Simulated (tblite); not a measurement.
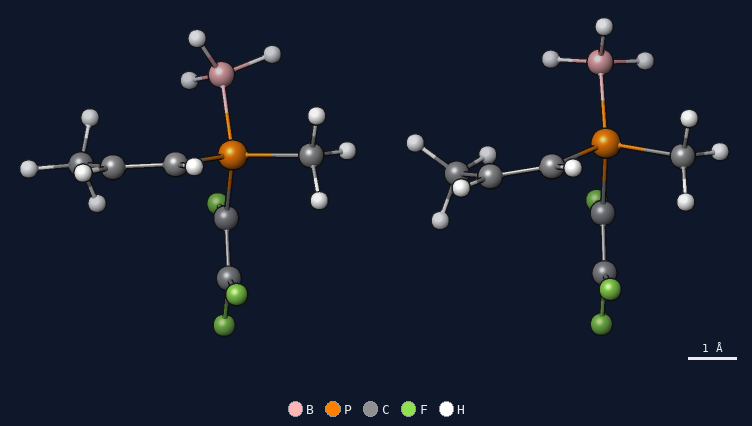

Two geometries of C₆H₁₁BF₃P, drawn at one scale. One is the start of a relaxation, the other its converged end. The picture is a ball-and-stick view, seen face on.

All numbers below come from tblite, GFN2-xTB geometry optimisation, gas phase. 

Which one is relaxed?

The right one is the relaxed one. The atom that moves furthest after the best rigid fit is an H atom (0.96 Å). Largest moves by element: H 0.96 Å, B 0.28 Å, P 0.26 Å, C 0.20 Å, F 0.20 Å. Among the contacts that change: C–P 1.795 → 1.848 Å, C–F 1.365 → 1.328 Å, C–P 1.806 → 1.833 Å, C–H 1.115 → 1.089 Å. Among the angles between lasting bonds that change: B–P–C 110.3° → 121.9°, C–P–C 111.0° → 101.7°, C–P–C 109.2° → 100.2°. Among other motions, groups turn about C–C by about 55°, B–P by about 30°. Over 122 geometry steps the energy falls by 66.0 kJ/mol. Cost: 1 s on 1 thread of Arm Neoverse V2 (shared host).
